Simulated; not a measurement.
# F3H3OSi2: what the fields show

Input file:

```
crystal:
  periodic: [false, false, false]
  atoms:
    - { symbol: Si, position_ang: [0.0, 0.0, 0.0] }
    - { symbol: O, position_ang: [0.0, 0.0, 1.68] }
    - { symbol: Si, position_ang: [-1.3147, -0.4067, 2.6436] }
    - { symbol: H, position_ang: [-2.239, -1.2403, 1.8804] }
    - { symbol: H, position_ang: [-0.8506, -1.1432, 3.8157] }
    - { symbol: H, position_ang: [-1.9987, 0.8095, 3.0733] }
    - { symbol: F, position_ang: [1.4994, 0.0, -0.5295] }
    - { symbol: F, position_ang: [-0.7489, 1.2974, -0.5295] }
    - { symbol: F, position_ang: [-0.7489, -1.2974, -0.5295] }
basis:
  gaussian: { orbitals: "6-31G" }
hamiltonian:
  xc: pbe0
relax:
  f_tol: 0.02
  max_steps: 40
output:
  orbitals: {}
```

Run with:

```sh
dft run input.yaml --threads 1 --pin off --max-ram 2048MiB --backend cpu --events-out ev --progress --plain --runs-dir out
```

The fields are those of the run's last geometry, not of the input's.

Method: RKS PBE0/6-31G.

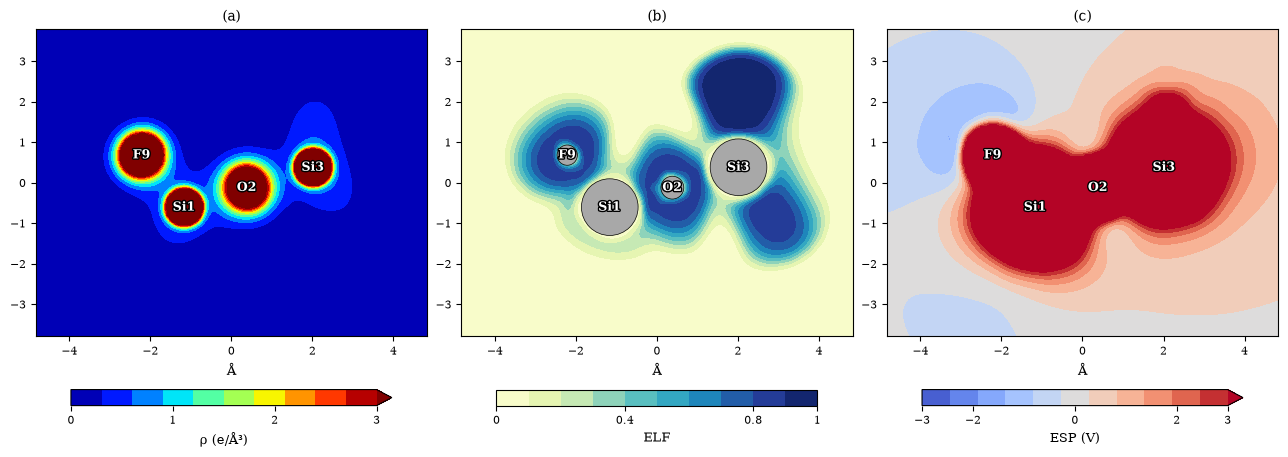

Figure 1. (a) electron density; (b) electron localisation function; (c) electrostatic potential on the plane of atoms O2, Si1 and F9. Grey discs cover the atomic cores in the ELF map.

> Interpret the plot.

Atoms in the plane: Si, O and F. Si–O (1.62 Å): ρ is about 0.97 e/Å³ halfway; the ELF peaks at about 0.85 between the atoms: a polar covalent bond. Si–F (1.66 Å): ρ is about 0.85 e/Å³ halfway; the ELF peaks at about 0.80 in the valence shell of F, 0.5 Å from its nucleus, and is about 0.45 at the midpoint. Si–O (1.71 Å): ρ at the midpoint is about 0.78 e/Å³; the ELF peaks at about 0.85 between the atoms; a shared but strongly polarised pair. The ELF also peaks beside O2 and F9, away from the bonds: lone-pair regions. In this plane, outside the dense part of the molecule, the potential is most negative (−1.4 V) near F9.

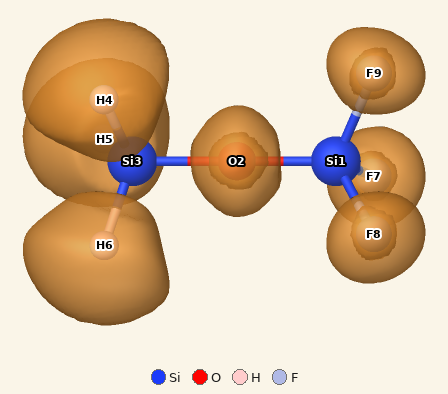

Figure 2. Isosurface of the ELF at 0.75 (orange), seen from one side. Only the valence region is drawn (cores and ρ < 0.01 e/Å³ removed).

> Describe the localisation domains.

At this value the surface marks out three regions around hydrogen nuclei, three regions wrapped around F (its lone pairs, merged into a ring or cap) and one region wrapped around O (its lone pairs, merged into a ring or cap).

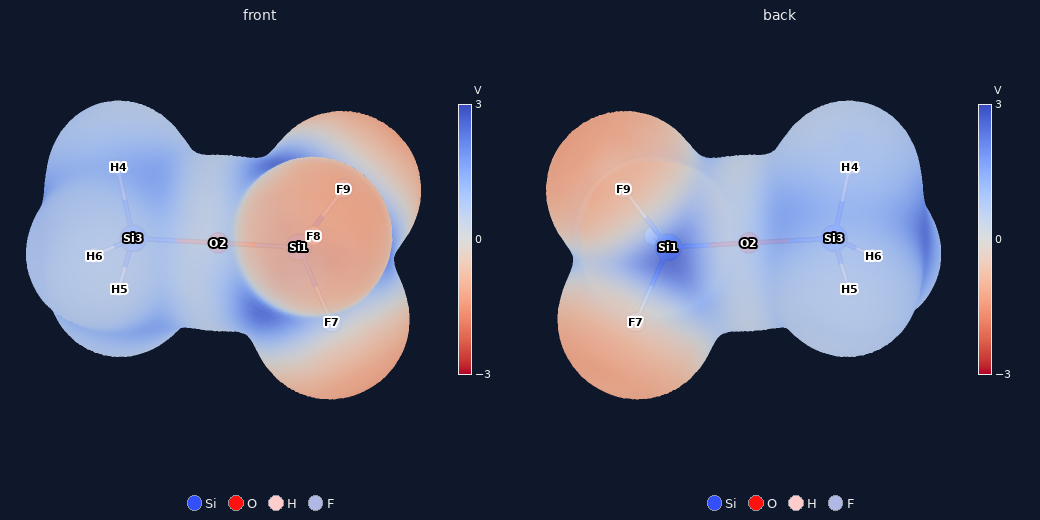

Figure 3. The electrostatic potential painted on the density surface at 0.002 e/bohr³, seen from the front and from behind; the colour scale runs from red (negative) to blue (positive).

> Which sites attract a positive test charge, and which a negative one?

A positive charge is drawn to the negative regions and a negative charge to the positive ones. The most negative region (about −1.2 V) lies over F7, F8 and F9, the most positive (about +2.4 V) over Si1 and Si3.

Time and hardware: the PBE0/6-31G relaxation behind this (9 atoms in its input) took 45 s on one thread of Arm Neoverse V1, with a peak memory of 0.15 GiB. The host was shared with other jobs. The program was a development build.
